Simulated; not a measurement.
**SrReP2: from a guess to a relaxed structure**

Aim: relax a trial structure of SrReP2 and see where it ends.

Computed with an electronic-structure code (DFT PBE, scalar-relativistic, plane waves, PAW, unless a step's input says otherwise).

### 1 Starting point

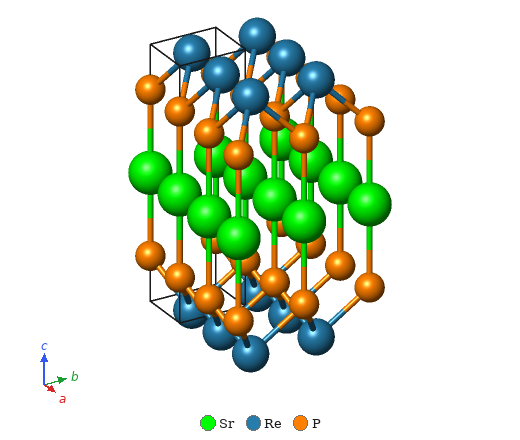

Start, viewed slightly off an axis; strontium green, rhenium blue, phosphorus orange. 3×2×1 cells are drawn. Atoms on the faces are drawn again on the opposite ones.

Coordinates:

```xyz
4
Lattice="3.1920 0.0000 0.0000 -1.5960 2.7644 0.0000 0.0000 0.0000 8.6869" Properties=species:S:1:pos:R:3 pbc="T T T"
Sr    0.0000    0.0000    4.3434
Re    1.5960    0.9215    0.0000
P     0.0000    0.0000    7.1494
P     0.0000    0.0000    1.5374
```

Recipe of the guess: close-packed anion layers stacked AA|A, with sites between them filled layer by layer (P-6m2, No. 187). Its size is a rough estimate.

### 2 A first look at the guess

Input file input.yaml:

```yaml
crystal:
  lattice:
    - [3.192, 0.0, 0.0]
    - [-1.596, 2.76435309, 0.0]
    - [0.0, 0.0, 8.68687366]
  atoms:
    - { symbol: Sr, position: [0.0, 0.0, 0.5] }
    - { symbol: Re, position: [0.66666667, 0.33333333, 0.0] }
    - { symbol: P, position: [0.0, 0.0, 0.82301609] }
    - { symbol: P, position: [0.0, 0.0, 0.17698391] }
basis:
  ecutwfc: 420
kpoints:
  mp_grid: { grid: [6, 6, 2] }
hamiltonian:
  xc: pbe
scf:
  occupations: { method: gaussian, width: 0.1 }
  lower_state_search: "off"
output:
  forces: true
  stress: true
  eigenvalues: true
```

On the command line:

```console
$ dft run input.yaml --threads 1 --pin off --max-ram 2048MiB --backend cpu --events-out ev --progress --plain --runs-dir out
```

Standard output, cut to the lines that bear on the results:

```text
Warning: RAYON_NUM_THREADS=1 ignored (pool sized by the plan → 1); use --threads N
[...]
Pseudopotentials: kind: paw
Pseudopotential: Sr, paw, valence charge 10, recommended cutoff 420 eV (normal), Sr.paw
Pseudopotential: Re, paw, valence charge 15, recommended cutoff 420 eV (normal), Re.paw
Pseudopotential: P, paw, valence charge 5, recommended cutoff 420 eV (normal), P.paw
Functional definition: PBE
[...]
Crystal: 4 atoms, lattice volume = 76.651 Å³
Basis set: ecut = 420 eV, 1517 PW (Γ), exchange–correlation on 48×48×120 points (8 copies of the dense FFT grid, shifted against one another)
Bands: 22, of which v1, the nominal top of the filled ones, is band 18 counted from 1 (17 counted from 0)
Symmetry: 12 space group operations
Space group: P-6m2 (ITA 187), of the structure as read, at distance tolerance 4.2e-5 Å
k-points: 14 of 72 (time reversal used)
[...]
SCF iter   1: F=—  HF=-15923.432991 eV  |F-HF|=—  |Δ(HF+E_count)|=         —  Δρ=1.03e-2  dr2=3.13e-1  ethr=1.77e-3  ⟨swp⟩=8.4  Hψ=1799  notcnv=0
[...]
SCF iter   7: F=-15923.366402 eV  HF=-15923.366402 eV  |F-HF|=3.83e-9  |Δ(HF+E_count)|=   1.03e-7  Δρ=3.61e-6  dr2=1.16e-8  ethr=2.86e-10  ⟨swp⟩=7.4  Hψ=1524  notcnv=0
[...]
SCF converged after 7 iterations
Free energy (F): -15923.366402 eV
[...]
E sigma→0 (E₀):  -15923.364153 eV
Entropy (-TS):   -0.004498 eV (-1.124 meV/atom)
Fermi energy:    12.770275 eV
[...]
--- Forces (eV/Å), atoms counted from 1 ---
  atom   1  Sr    -0.00000000    -0.00000000     0.00000000
  atom   2  Re    -0.00000000    -0.00000000    -0.00000000
  atom   3  P     -0.00000000    -0.00000000     0.06279572
  atom   4  P     -0.00000000    -0.00000000    -0.06279572
[...]
--- Stress (GPa, compression-positive) ---
        9.949744      -0.000000      -0.000000
        0.000000       9.949744       0.000000
       -0.000000       0.000000      15.227881
  P = ⅓ Tr σ = 11.7091 GPa (117.091 kbar)
--- Band table (eV; the first three rows and the last of 14) ---
  k-point 0: bands = ["-67.6125", "-29.5503", "-29.4670", "-29.4670", "-23.2968", "-5.3993", "-4.4496", "-4.4496", "-0.8231", "1.5863", "5.7050", "9.3085", "9.3085", "10.3011", "10.6882", "10.6882", "11.0471", "11.6208", "15.9653", "15.9653", "16.1040", "16.1040"]
[...]
```

Wall time 2.5 s (1 thread of Arm Neoverse V2, shared host); peak memory 0.33 GiB.

From the probe: pressure 11.7 GPa, largest force 0.06 eV/Å, gap on this mesh none (metal). A guess like this is first relaxed loosely on the coarse mesh.

### 3 Rough relaxation on the coarse mesh

Changes to input.yaml since step 2:

```diff
@@ -23 +23,6 @@
   eigenvalues: true
+relax:
+  adjacent_minimum: "off"
+  f_tol: 0.04
+  max_steps: 70
+  cell: { stress_tol: 0.4 }
```

On the command line:

```console
$ dft run input.yaml --threads 1 --pin off --max-ram 2048MiB --backend cpu --events-out ev --progress --plain --runs-dir out
```

Standard output:

```text
Warning: RAYON_NUM_THREADS=1 ignored (pool sized by the plan → 1); use --threads N
Engine: dft, aarch64-unknown-linux-gnu
[... 5 set-up lines as earlier in the session ...]
  parameter kappa = 0.804
  parameter beta = 0.06672455060314922
  exchange = pbe_x(kappa = kappa, mu = beta*pi^2/3)
  correlation = pbe_c(beta = beta)
Crystal: 4 atoms, lattice volume = 76.651 Å³
Basis set: ecut = 420 eV, 1517 PW (Γ), exchange–correlation on 48×48×120 points (8 copies of the dense FFT grid, shifted against one another)
Bands: 22, of which v1, the nominal top of the filled ones, is band 18 counted from 1 (17 counted from 0)
[... 2 set-up lines as earlier in the session ...]
k-points: 14 of 72 (time reversal used)
Non-local potential: Sr, projectors of the file, l = 0: 3, l = 1: 2, l = 2: 2
Non-local potential: Re, projectors of the file, l = 0: 3, l = 1: 2, l = 2: 2, l = 3: 1
Non-local potential: P, projectors of the file, l = 0: 2, l = 1: 2, l = 2: 2
PAW form: soft (Blöchl's): semilocal exchange-correlation on the pseudo side does not see the compensation charge
PAW one-centre angular grid: Sr, 110 points (default); XC on 64 Gauss nodes
PAW one-centre angular grid: Re, 590 points (default); XC on 64 Gauss nodes
PAW one-centre angular grid: P, 110 points (default); XC on 64 Gauss nodes
Initial density: superposition of atomic densities (neutral atoms: chi_scale 0, normalization atom), corrected by the library's trained network
Initial wavefunctions: pseudopotential atomic-orbital guess
Functional: x = pbe(κ = 0.804, μ = 0.2195149727645171), c = pbe(β = 0.06672455060314922)
SCF iter   1: F=—  HF=-15923.432991 eV  |F-HF|=—  |Δ(HF+E_count)|=         —  Δρ=1.03e-2  dr2=3.13e-1  ethr=1.77e-3  ⟨swp⟩=8.4  Hψ=1799  notcnv=0
preconditioner: auto → Resta (q_TF=auto, 2.394 Å⁻¹)  ε∞=5.8  [insulator: Δε(μ)=0.279 eV  Ē_g=9.714 eV  σ=0.100 eV  W_gap=0.88  n_scr=24 (ndim 8)  ℏωp=21.2 eV  f_vac=0.000  D(μ)=0.78/eV (n_scr^D=2)  ε∞_Penn≈5.8]
SCF iter   2: F=—  HF=-15923.381314 eV  |F-HF|=—  |Δ(HF+E_count)|=   5.17e-2  Δρ=5.04e-3  dr2=6.24e-2  ethr=8.93e-4  ⟨swp⟩=1.8  Hψ=439  notcnv=0
SCF iter   3: F=—  HF=-15923.366553 eV  |F-HF|=—  |Δ(HF+E_count)|=   1.48e-2  Δρ=1.13e-3  dr2=1.92e-3  ethr=1.78e-4  ⟨swp⟩=2.0  Hψ=436  notcnv=0
SCF iter   4: F=—  HF=-15923.366379 eV  |F-HF|=—  |Δ(HF+E_count)|=   1.74e-4  Δρ=3.36e-4  dr2=1.20e-4  ethr=5.47e-6  ⟨swp⟩=2.3  Hψ=511  notcnv=0
SCF iter   5: F=—  HF=-15923.366399 eV  |F-HF|=—  |Δ(HF+E_count)|=   1.96e-5  Δρ=8.36e-5  dr2=6.30e-6  ethr=3.43e-7  ⟨swp⟩=2.1  Hψ=463  notcnv=0
SCF iter   6: F=—  HF=-15923.366402 eV  |F-HF|=—  |Δ(HF+E_count)|=   2.99e-6  Δρ=1.51e-5  dr2=1.73e-7  ethr=1.80e-8  ⟨swp⟩=2.0  Hψ=437  notcnv=0
SCF iter   7: F=-15923.366402 eV  HF=-15923.366402 eV  |F-HF|=3.85e-9  |Δ(HF+E_count)|=   1.03e-7  Δρ=3.61e-6  dr2=1.16e-8  ethr=2.86e-10  ⟨swp⟩=7.4  Hψ=1522  notcnv=0
SCF 1 converged in 7 iterations: F = -15923.366402 eV  dr2 = 1.16e-8
relax step   1: F+E_penalty+E_count = -15923.36640209 eV  Δ(F+E_penalty+E_count) = +0.000e0 eV  max|allowed force component| = 6.280e-2 eV/Å  Δτ_max = 0.0000 Å  P = +11.709 GPa  Ω = 76.651 Å³  (7 SCF iters, dr2 threshold 1.00e-7 eV, accepted)
Crystal: 4 atoms, lattice volume = 87.205 Å³
Basis set: ecut = 420 eV, 1723 PW (Γ), exchange–correlation on 48×48×120 points (8 copies of the dense FFT grid, shifted against one another)
Initial density: handed on by an earlier stage of this run
Initial wavefunctions: those handed on with the density
SCF iter   1: F=—  HF=-15924.006111 eV  |F-HF|=—  |Δ(HF+E_count)|=         —  Δρ=1.84e-2  dr2=2.29e0  ethr=3.10e-3  ⟨swp⟩=6.8  Hψ=1494  notcnv=0
preconditioner: auto → Kerker (q_TF=auto, 2.343 Å⁻¹)  [metal: Δε(μ)=0.067 eV  Ē_g=9.418 eV  σ=0.100 eV  W_gap=0.36  n_scr=24 (ndim 8)  ℏωp=19.9 eV  f_vac=0.000  D(μ)=1.82/eV (n_scr^D=4)]
SCF iter   2: F=—  HF=-15923.865557 eV  |F-HF|=—  |Δ(HF+E_count)|=   1.41e-1  Δρ=1.12e-2  dr2=1.20e0  ethr=3.10e-3  ⟨swp⟩=1.1  Hψ=424  notcnv=0
preconditioner: auto → Resta (q_TF=auto, 2.343 Å⁻¹)  ε∞=5.5  [insulator: Δε(μ)=0.136 eV  Ē_g=9.404 eV  σ=0.100 eV  W_gap=0.67  n_scr=24 (ndim 8)  ℏωp=19.9 eV  f_vac=0.000  D(μ)=1.20/eV (n_scr^D=4)  ε∞_Penn≈5.5]
SCF iter   3: F=—  HF=-15923.742524 eV  |F-HF|=—  |Δ(HF+E_count)|=   1.23e-1  Δρ=5.31e-3  dr2=8.41e-2  ethr=3.10e-3  ⟨swp⟩=2.9  Hψ=559  notcnv=0
SCF iter   4: F=—  HF=-15923.732810 eV  |F-HF|=—  |Δ(HF+E_count)|=   9.71e-3  Δρ=1.46e-3  dr2=3.21e-3  ethr=2.40e-4  ⟨swp⟩=1.6  Hψ=412  notcnv=0
SCF iter   5: F=—  HF=-15923.732496 eV  |F-HF|=—  |Δ(HF+E_count)|=   3.14e-4  Δρ=3.23e-4  dr2=1.81e-4  ethr=9.18e-6  ⟨swp⟩=2.0  Hψ=413  notcnv=0
SCF iter   6: F=—  HF=-15923.732495 eV  |F-HF|=—  |Δ(HF+E_count)|=   7.03e-7  Δρ=7.23e-5  dr2=7.20e-6  ethr=5.17e-7  ⟨swp⟩=2.1  Hψ=398  notcnv=0
SCF iter   7: F=-15923.732498 eV  HF=-15923.732498 eV  |F-HF|=1.08e-7  |Δ(HF+E_count)|=   2.70e-6  Δρ=1.54e-5  dr2=3.32e-7  ethr=1.14e-9  ⟨swp⟩=6.6  Hψ=1854  notcnv=0
SCF 2 converged in 7 iterations: F = -15923.732498 eV  dr2 = 3.32e-7
relax step   2: F+E_penalty+E_count = -15923.73249795 eV  Δ(F+E_penalty+E_count) = -3.661e-1 eV  max|allowed force component| = 1.810e-1 eV/Å  Δτ_max = 0.0978 Å  P = +1.059 GPa  Ω = 87.205 Å³  energy of the carried Pulay correction = -2.661e-3 eV  (7 SCF iters, dr2 threshold 4.00e-7 eV, accepted)
Crystal: 4 atoms, lattice volume = 88.478 Å³
Basis set: ecut = 420 eV, 1747 PW (Γ), exchange–correlation on 48×48×120 points (8 copies of the dense FFT grid, shifted against one another)
iter 1 solved again at ethr=3.59e-5 eV; its pass at ethr=3.10e-3 eV (dr2=1.26e-2 eV) is discarded
SCF iter   1: F=—  HF=-15923.744701 eV  |F-HF|=—  |Δ(HF+E_count)|=         —  Δρ=1.67e-3  dr2=1.31e-2  ethr=3.59e-5  ⟨swp⟩=1.7  Hψ=1871  notcnv=0
preconditioner: auto → Kerker (q_TF=auto, 2.338 Å⁻¹)  [metal: Δε(μ)=0.107 eV  Ē_g=9.261 eV  σ=0.100 eV  W_gap=0.50  n_scr=24 (ndim 8)  ℏωp=19.7 eV  f_vac=0.000  D(μ)=1.25/eV (n_scr^D=4)]
SCF iter   2: F=—  HF=-15923.743702 eV  |F-HF|=—  |Δ(HF+E_count)|=   9.99e-4  Δρ=9.91e-4  dr2=5.97e-3  ethr=3.59e-5  ⟨swp⟩=1.0  Hψ=308  notcnv=0
preconditioner: auto → Resta (q_TF=auto, 2.338 Å⁻¹)  ε∞=5.5  [insulator: Δε(μ)=0.132 eV  Ē_g=9.257 eV  σ=0.100 eV  W_gap=0.57  n_scr=24 (ndim 8)  ℏωp=19.7 eV  f_vac=0.000  D(μ)=1.14/eV (n_scr^D=4)  ε∞_Penn≈5.5]
SCF iter   3: F=—  HF=-15923.742714 eV  |F-HF|=—  |Δ(HF+E_count)|=   9.88e-4  Δρ=5.47e-4  dr2=9.70e-4  ethr=1.71e-5  ⟨swp⟩=1.9  Hψ=341  notcnv=0
SCF iter   4: F=—  HF=-15923.742604 eV  |F-HF|=—  |Δ(HF+E_count)|=   1.10e-4  Δρ=1.61e-4  dr2=5.69e-5  ethr=2.77e-6  ⟨swp⟩=2.0  Hψ=366  notcnv=0
SCF iter   5: F=—  HF=-15923.742609 eV  |F-HF|=—  |Δ(HF+E_count)|=   4.68e-6  Δρ=5.07e-5  dr2=5.15e-6  ethr=1.63e-7  ⟨swp⟩=2.1  Hψ=418  notcnv=0
SCF iter   6: F=-15923.742609 eV  HF=-15923.742609 eV  |F-HF|=1.09e-7  |Δ(HF+E_count)|=   1.06e-7  Δρ=1.28e-5  dr2=2.88e-7  ethr=1.14e-9  ⟨swp⟩=6.0  Hψ=1587  notcnv=0
SCF 3 converged in 6 iterations: F = -15923.742609 eV  dr2 = 2.88e-7
relax step   3: F+E_penalty+E_count = -15923.74260870 eV  Δ(F+E_penalty+E_count) = -1.011e-2 eV  max|allowed force component| = 1.015e-1 eV/Å  Δτ_max = 0.0018 Å  P = +0.081 GPa  Ω = 88.478 Å³  energy of the carried Pulay correction = -2.960e-3 eV  (6 SCF iters, dr2 threshold 4.00e-7 eV, accepted)
Crystal: 4 atoms, lattice volume = 88.267 Å³
iter 1 solved again at ethr=1.25e-6 eV; its pass at ethr=3.10e-3 eV (dr2=4.38e-4 eV) is discarded
SCF iter   1: F=—  HF=-15923.743444 eV  |F-HF|=—  |Δ(HF+E_count)|=         —  Δρ=4.94e-4  dr2=4.12e-4  ethr=1.25e-6  ⟨swp⟩=2.9  Hψ=1774  notcnv=0
preconditioner: auto → Resta (q_TF=auto, 2.338 Å⁻¹)  ε∞=5.6  [insulator: Δε(μ)=0.240 eV  Ē_g=9.241 eV  σ=0.100 eV  W_gap=0.67  n_scr=24 (ndim 8)  ℏωp=19.8 eV  f_vac=0.000  D(μ)=0.93/eV (n_scr^D=2)  ε∞_Penn≈5.6]
SCF iter   2: F=—  HF=-15923.743392 eV  |F-HF|=—  |Δ(HF+E_count)|=   5.19e-5  Δρ=2.37e-4  dr2=6.31e-5  ethr=1.18e-6  ⟨swp⟩=1.7  Hψ=321  notcnv=0
SCF iter   3: F=—  HF=-15923.743393 eV  |F-HF|=—  |Δ(HF+E_count)|=   9.41e-7  Δρ=5.57e-5  dr2=2.89e-6  ethr=1.80e-7  ⟨swp⟩=1.9  Hψ=324  notcnv=0
iter 4 did not close the SCF: its close was put off for the readings that it lacked (scf_convergence_deferred on its scf_iter line)
SCF iter   4: F=-15923.743392 eV  HF=-15923.743392 eV  |F-HF|=1.33e-7  |Δ(HF+E_count)|=   4.76e-7  Δρ=1.02e-5  dr2=2.39e-7  ethr=8.24e-9  ⟨swp⟩=2.0  Hψ=400  notcnv=0
iter 5 did not close the SCF: its close was put off for the readings that it lacked (scf_convergence_deferred on its scf_iter line)
SCF iter   5: F=-15923.743392 eV  HF=-15923.743392 eV  |F-HF|=6.58e-9  |Δ(HF+E_count)|=   1.11e-9  Δρ=3.00e-6  dr2=1.87e-8  ethr=6.82e-10  ⟨swp⟩=2.0  Hψ=430  notcnv=0
SCF iter   6: F=-15923.743392 eV  HF=-15923.743392 eV  |F-HF|=4.18e-11  |Δ(HF+E_count)|=  9.24e-10  Δρ=5.88e-7  dr2=4.40e-10  ethr=5.34e-11  ⟨swp⟩=2.9  Hψ=1102  notcnv=0
SCF 4 converged in 6 iterations: F = -15923.743392 eV  dr2 = 4.40e-10
relax step   4: F+E_penalty+E_count = -15923.74339239 eV  Δ(F+E_penalty+E_count) = -7.837e-4 eV  max|allowed force component| = 9.697e-3 eV/Å  Δτ_max = 0.0071 Å  P = -0.072 GPa  Ω = 88.267 Å³  energy of the carried Pulay correction = -2.911e-3 eV  (6 SCF iters, dr2 threshold 4.00e-7 eV, accepted)
Basis set: ecut = 420 eV, 1747 PW (Γ), exchange–correlation on 48×48×128 points (8 copies of the dense FFT grid, shifted against one another)
Initial wavefunctions: pseudopotential atomic-orbital guess (no wavefunctions were taken with the density)
iter 1 solved again at ethr=6.27e-6 eV; its pass at ethr=3.10e-3 eV (dr2=2.19e-3 eV) is discarded
SCF iter   1: F=—  HF=-15923.747927 eV  |F-HF|=—  |Δ(HF+E_count)|=         —  Δρ=2.17e-4  dr2=5.09e-6  ethr=6.27e-6  ⟨swp⟩=3.0  Hψ=2663  notcnv=0
eigensolver tolerance schedule: the retry pair's looser diagonalisation over-reported the residual by 429.91 of it (diagonalisation noise at 6.75 of the residual, at the tolerance the schedule requests for it); recorded, not acted on — ethr = c·dr2/N_el stays at c = 1.0e-1
preconditioner: auto → Resta (q_TF=auto, 2.338 Å⁻¹)  ε∞=5.6  [insulator: Δε(μ)=0.225 eV  Ē_g=9.243 eV  σ=0.100 eV  W_gap=0.67  n_scr=24 (ndim 8)  ℏωp=19.8 eV  f_vac=0.000  D(μ)=0.93/eV (n_scr^D=2)  ε∞_Penn≈5.6]
SCF iter   2: F=—  HF=-15923.747968 eV  |F-HF|=—  |Δ(HF+E_count)|=   4.05e-5  Δρ=1.11e-4  dr2=1.23e-6  ethr=1.45e-8  ⟨swp⟩=2.8  Hψ=611  notcnv=0
SCF iter   3: F=—  HF=-15923.747971 eV  |F-HF|=—  |Δ(HF+E_count)|=   3.79e-6  Δρ=6.85e-6  dr2=1.30e-8  ethr=3.52e-9  ⟨swp⟩=2.0  Hψ=556  notcnv=0
iter 4 did not close the SCF: its close was put off for the readings that it lacked (scf_convergence_deferred on its scf_iter line)
SCF iter   4: F=-15923.747971 eV  HF=-15923.747971 eV  |F-HF|=1.40e-10  |Δ(HF+E_count)|=   1.95e-8  Δρ=1.48e-6  dr2=7.91e-10  ethr=3.70e-11  ⟨swp⟩=2.0  Hψ=443  notcnv=0
iter 5 did not close the SCF: its close was put off for the readings that it lacked (scf_convergence_deferred on its scf_iter line)
SCF iter   5: F=-15923.747971 eV  HF=-15923.747971 eV  |F-HF|=1.82e-12  |Δ(HF+E_count)|=  4.00e-10  Δρ=1.67e-7  dr2=1.29e-11  ethr=2.26e-12  ⟨swp⟩=2.0  Hψ=440  notcnv=0
SCF iter   6: F=-15923.747971 eV  HF=-15923.747971 eV  |F-HF|=5.46e-12  |Δ(HF+E_count)|=  5.46e-12  Δρ=4.18e-8  dr2=1.42e-12  ethr=1.00e-12  ⟨swp⟩=4.0  Hψ=1231  notcnv=0
SCF 5 converged in 6 iterations: F = -15923.747971 eV  dr2 = 1.42e-12
relax step   5: F+E_penalty+E_count = -15923.74797133 eV  Δ(F+E_penalty+E_count) = -4.579e-3 eV  max|allowed force component| = 1.091e-2 eV/Å  Δτ_max = 0.0000 Å  P = -0.012 GPa  Ω = 88.267 Å³  stress off target by 5.84e-2 GPa  SCF on the basis re-selected at this cell (its energy is not comparable with the rows above)  (6 SCF iters)
basis re-selected at this cell: Δ(F+E_penalty+E_count) = -4.579e-3 eV, ΔP = +0.060 GPa vs the last step (what re-selecting the basis moved, of the pressure what is left beyond the Pulay correction that the steps carried, after the strain that the cell walked since its last selection, with what the two solves' SCF thresholds leave and, on support functions, any second-order correction that the steps lacked; it is no measure of the basis error at this ecutwfc). The dense FFT grid was sized anew with the basis: this SCF ran on 24×24×64 points, the steps before it on 24×24×60, so part of this shift can come from that change (see relax.cell in the input reference). This SCF's stress stands 5.84e-2 GPa from its target on what of the cell is left free (relax.cell.stress_tol is 4.00e-1 GPa) and its largest allowed force component is 1.09e-2 eV/Å (relax.f_tol is 4.00e-2 eV/Å): within both
SCF converged after 6 iterations
Free energy (F): -15923.747971 eV
Harris-Foulkes:  -15923.747971 eV  (|F-HF|=5.46e-12)
Internal energy: -15923.743333 eV  (E = F + TS)
E sigma→0 (E₀):  -15923.745652 eV
Entropy (-TS):   -0.004638 eV (-1.160 meV/atom)
Fermi energy:    10.403961 eV
--- Per-component energies (eV) ---
  E_band       = -309.149127
  E_kinetic    = 925.533668
  E_local      = -2962.986311  (includes V_loc(G=0)·N_el)
  E_nonlocal   = 319.424515
  E_hartree    = 1096.955478
  E_xc         = -699.281900
  E_vxc        = -586.549590  (∫ρ·V_xc dr)
  E_paw        = -12492.261607  (= ΣΔE_a)
  E_vpaw       = -198.482304  (= ΣTr[D̂ρ^β])
  E_aug_tail   = -0.000067  (compensation charges beyond the density's cutoff)
  E_ewald      = -2111.127108
  E_smearing   = -0.004638  (= −TS)
  E_closure    = 0.000000  (closes the sum)
  Σ components = -15923.747971   (vs F -15923.747971, Δ=0.00e0)
--- Forces (eV/Å), atoms counted from 1 ---
  atom   1  Sr    -0.00000000     0.00000000     0.00000000
  atom   2  Re    -0.00000000     0.00000000     0.00000000
  atom   3  P     -0.00000000     0.00000000     0.01091344
  atom   4  P      0.00000000     0.00000000    -0.01091344
  max |Σ_I F_I| component: 1.11e-16 eV/Å
--- Stress (GPa, compression-positive) ---
        0.011068      -0.000000       0.000000
       -0.000000       0.011068       0.000000
        0.000000       0.000000      -0.058354
  P = ⅓ Tr σ = -0.0121 GPa (-0.121 kbar)
--- Band table (eV; the first three rows and the last of 14) ---
  k-point 0: bands = ["-69.6904", "-31.5609", "-31.5609", "-31.5273", "-25.5596", "-7.5282", "-7.0329", "-7.0329", "-2.1804", "0.1447", "4.4072", "7.3074", "7.3074", "8.1467", "8.5968", "8.5968", "9.3115", "9.9189", "13.5965", "13.5965", "13.7212", "13.7212"]
  k-point 1: bands = ["-69.6904", "-31.5609", "-31.5609", "-31.5273", "-25.5596", "-7.5297", "-7.0329", "-7.0329", "-2.1261", "0.0015", "4.7745", "7.3063", "7.3063", "7.4884", "8.5990", "8.5990", "9.5461", "10.0496", "13.5857", "13.5857", "13.8445", "13.8445"]
  k-point 2: bands = ["-69.6892", "-31.5933", "-31.5688", "-31.5224", "-25.5126", "-7.4672", "-7.4018", "-7.1115", "-1.7324", "0.3244", "4.8414", "6.6886", "7.6818", "7.7519", "8.1894", "8.8556", "9.8882", "9.9888", "12.5070", "12.5754", "13.1097", "13.5706"]
  k-point 13: bands = ["-69.6853", "-31.6573", "-31.6450", "-31.5054", "-25.3435", "-7.9907", "-7.9906", "-7.2470", "0.5204", "1.1592", "5.3951", "5.6120", "6.4443", "7.3075", "8.1058", "8.4639", "9.7897", "10.5977", "11.6766", "12.1060", "12.2488", "12.3487"]
--- Relaxed structure (4 steps of the walk, 4 accepted, 1 SCFs on fresh bases) ---
  F+E_penalty+E_count = -15923.74797133 eV   max|allowed force component| = 1.091e-2 eV/Å   (the final SCF, on the basis selected at the relaxed cell)
  cell:  # Å, volume = 88.2670 Å³
    - [3.357128045512568, 9.166447871072562e-18, -5.479599329108144e-18]
    - [-1.678564022756284, 2.9073581711710847, 2.7397996645540684e-18]
    - [-1.4912464620845773e-17, -1.1027795944031908e-32, 9.043402911596658]
  atoms:
    - { symbol: Sr, position: [4.85722573273506e-17, -8.326672674348919e-17, 0.49999999999999994] }
    - { symbol: Re, position: [0.6666666666666669, 0.33333333333333326, -4.81482486096809e-35] }
    - { symbol: P, position: [4.8035464858800816e-17, -8.326672674348919e-17, 0.8336758349065904] }
    - { symbol: P, position: [4.91090497959004e-17, -8.326672674348919e-17, 0.16632416509340964] }
```

It took 11 s on 1 thread of Arm Neoverse V2, shared host; peak memory 0.34 GiB.

The steps of the relaxation:

```csv
step,energy from step 1 (eV/cell),largest force component (eV/Å),pressure (GPa),volume (Å³)
1,0.0000,0.0628,11.71,76.65
2,-0.3661,0.1810,1.06,87.20
3,-0.3762,0.1015,0.08,88.48
4,-0.3770,0.0097,-0.07,88.27
5,-0.3816,0.0109,-0.01,88.27
```

Step 1 is the start. Step 5 repeats the geometry before it on a plane-wave basis chosen anew for that cell, so its energy need not be comparable with the rows above.

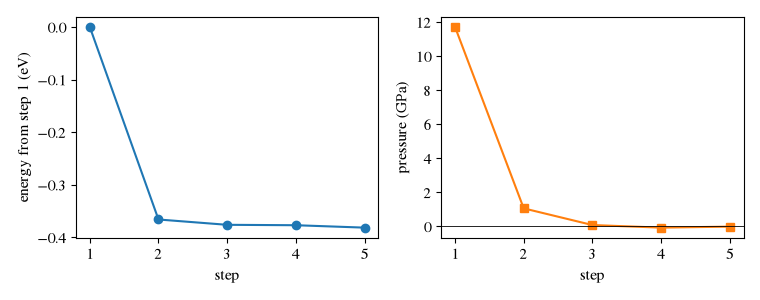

Energy and pressure along the relaxation.

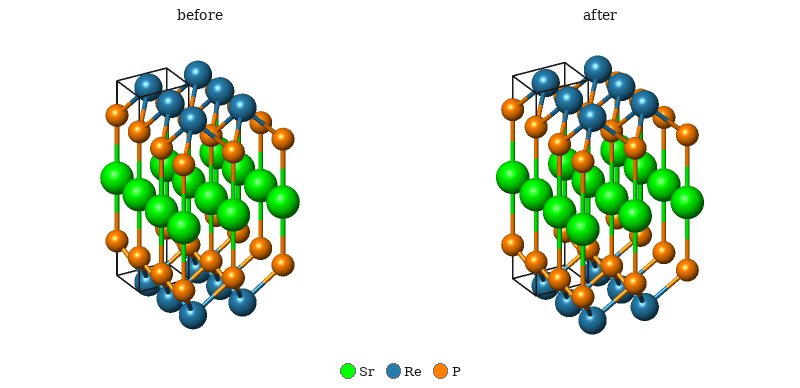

The structure before (left) and after (right) the relaxation, drawn at the same scale.

|  | before | after | change |
| --- | --- | --- | --- |
| a (Å) | 3.192 | 3.357 | +5.2 % |
| b (Å) | 3.192 | 3.357 | +5.2 % |
| c (Å) | 8.687 | 9.043 | +4.1 % |
| volume (Å³/atom) | 19.16 | 22.07 | +15.2 % |
| shortest distance (Å) | 2.400 | 2.453 | +2.2 % |
| space group (0.01 Å) | P-6m2 | P-6m2 | same |

Forces and stress were held to the start's 12 operations: a distortion of lower symmetry was not tested.

(Part 1 of 2 ends here.)
